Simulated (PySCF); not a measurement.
## Core-level calculation of TiCl4

- system: TiCl4, SMILES [Cl][Ti]([Cl])([Cl])[Cl]
- method: delta-SCF UKS SCAN, pcX-1 on the ionised atom, pcseg-1 elsewhere, spin-free X2C (PySCF 2.14.0)

Figures and captions count atoms from 1; the log counts them from 0 in places.

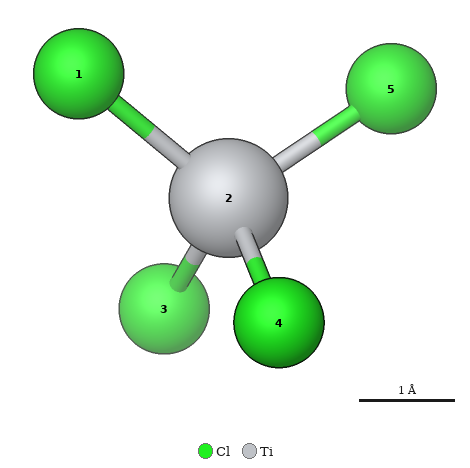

Figure 1. The structure (ball-and-stick view, seen at a tilt; atoms are numbered from 1 in the order of the input). Sticks mark near contacts.

## Key numbers

| quantity | value |
| --- | --- |
| outcome | converged |
| hardware | 1 CPU thread, shared host |
| wall time | 11 s |
| peak memory | 0.3 GiB |

## Input file
```
{"job": {"kind": "xps", "basis": "pcX-1"}, "charge": 0, "multiplicity": 1}
Cl     1.323666     1.045224    -1.211366
Ti    -0.091376     0.040827     0.065301
Cl    -1.292514    -1.287437    -1.126487
Cl    -1.373182     1.490174     1.011999
Cl     0.956494    -1.081035     1.576711
```

The first line tells a small driver script what to run in PySCF; the rest is the geometry in Å.

Launch command:
```bash
OMP_NUM_THREADS=1 python <driver script> task.json out
```

## What the program printed
```
ground state, core basis on atom 0 (Cl), 125 functions
  cycle   1  E = -2699.52367571  |g| = 6.56e-01
  cycle   2  E = -2689.50023875  |g| = 6.56e+00
  cycle   3  E = -2699.53042844  |g| = 7.55e-01
  cycle   4  E = -2699.63206526  |g| = 3.28e-01
  cycle   5  E = -2699.65238571  |g| = 1.83e-01
  cycle   6  E = -2699.66073786  |g| = 3.80e-02
  cycle   7  E = -2699.66118947  |g| = 4.86e-03
  cycle   8  E = -2699.66119000  |g| = 4.08e-03
  cycle   9  E = -2699.66119292  |g| = 1.84e-03
  cycle  10  E = -2699.66119504  |g| = 2.23e-04
  E(ground) = -2699.56954471 Eh
hole in Cl 1s of atom 0
  cycle   1  E = -2594.42239810  |g| = 5.47e+00
  cycle   2  E = -2594.41079596  |g| = 2.43e+00
  cycle   3  E = -2594.17273235  |g| = 1.36e+00
  cycle   4  E = -2588.71820355  |g| = 4.19e+00
  cycle   5  E = -2589.09827106  |g| = 4.10e+00
  cycle   6  E = -2585.97306656  |g| = 4.64e+00
  cycle   7  E = -2584.51281761  |g| = 4.76e+00
  cycle   8  E = -2587.78794115  |g| = 4.38e+00
  cycle   9  E = -2587.85161096  |g| = 4.33e+00
  cycle  10  E = -2591.76394209  |g| = 3.27e+00
  cycle  11  E = -2594.77807219  |g| = 1.47e+00
  cycle  12  E = -2595.61147711  |g| = 3.30e-01
  cycle  13  E = -2595.67723226  |g| = 1.54e-01
  cycle  14  E = -2595.68859961  |g| = 1.12e-01
  cycle  15  E = -2595.69524368  |g| = 1.78e-02
  cycle  16  E = -2595.69538023  |g| = 1.26e-02
  cycle  17  E = -2595.69547281  |g| = 6.28e-04
  cycle  18  E = -2595.69547377  |g| = 3.54e-04
  E(ion) = -2595.61270131 Eh   <S^2> = 0.7521   hole on atom = 1.000   binding energy = 2828.810 eV
hole in Cl 2p of atom 0
  cycle   1  E = -2691.55950251  |g| = 1.71e+00
  cycle   2  E = -2690.99366895  |g| = 1.74e+00
  cycle   3  E = -2691.04196649  |g| = 1.07e+00
  cycle   4  E = -2690.50272998  |g| = 2.03e+00
  cycle   5  E = -2690.54103388  |g| = 2.00e+00
  cycle   6  E = -2691.53255984  |g| = 1.11e+00
  cycle   7  E = -2691.69066670  |g| = 8.90e-01
  cycle   8  E = -2691.98259942  |g| = 3.72e-01
  cycle   9  E = -2692.04854281  |g| = 3.22e-02
  cycle  10  E = -2692.04858927  |g| = 2.85e-02
  cycle  11  E = -2692.04923979  |g| = 4.35e-03
  cycle  12  E = -2692.04924941  |g| = 6.79e-04
  cycle  13  E = -2692.04924889  |g| = 2.85e-04
  E(ion) = -2691.96689447 Eh   <S^2> = 0.7516   hole on atom = 1.001   binding energy = 206.879 eV
  2p3/2 = 206.293 eV   2p1/2 = 207.935 eV
```

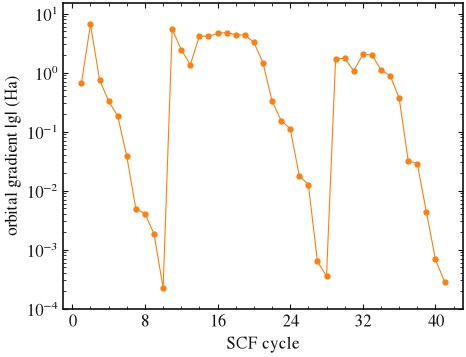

Figure 2. Convergence of the self-consistent field: orbital gradient |g| against the SCF cycle. All cycles printed in the log are drawn one after another.

Hardware: one thread of Arm Neoverse N1. The machine was shared with other jobs.
